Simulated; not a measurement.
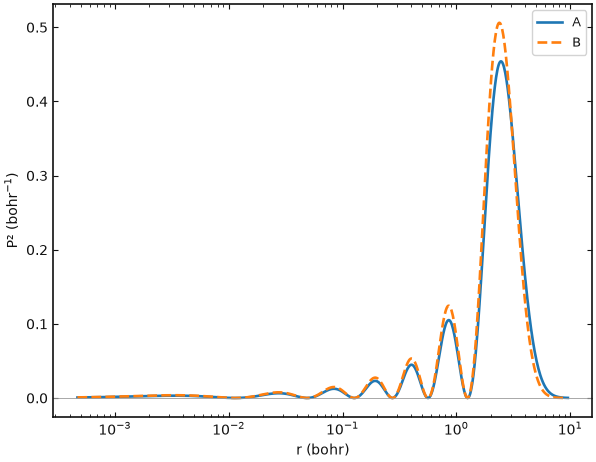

Two charge states of bohrium were computed: Bh in [Rn] 5f14 6d6 7s1 (open shells shared over both j by 2j + 1); Bh⁺ in [Rn] 5f14 6d5 7s1 (open shells shared over both j by 2j + 1). Theory: Dirac Kohn-Sham, PBEsol, spin-unpolarised, spherical densities, finite nucleus (computed with the in-house radial solver).

The plot shows P² of the 7s orbital in both runs (large components where relativistic).

> Which curve belongs to which run?

A is Bh in [Rn] 5f14 6d6 7s1 (open shells shared over both j by 2j + 1) (⟨r⟩ = 2.92 bohr, eigenvalue −6.97 eV); B is Bh⁺ in [Rn] 5f14 6d5 7s1 (open shells shared over both j by 2j + 1) (⟨r⟩ = 2.73 bohr, eigenvalue −14.4 eV). Fewer electrons screen less, so the orbital shrinks.

Cost: of two timed runs behind this, the shorter took 0.16 s of wall time and the longer 0.17 s, on one thread (processor not recorded).
